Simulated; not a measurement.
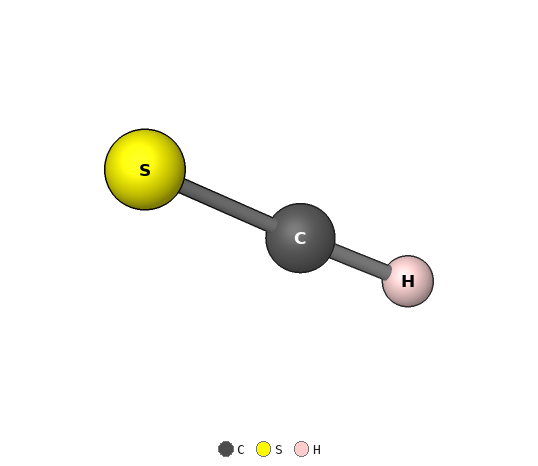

State: charge +1, singlet. Geometry: atoms displaced at random (about 0.05 Å) from a stationary point of GFN2-xTB. Properties computed with RKS PBE0-D4/def2-TZVPP.

### Give the HOMO–LUMO gap at this level.

7.42 eV.

### Estimate the HOMO energy (Kohn–Sham orbital).

−17.71 eV.

The PBE0-D4/def2-TZVPP run behind this (3 atoms in its input) needed 0.4 s of wall time on 4 threads (processor not recorded). The program was a development build.
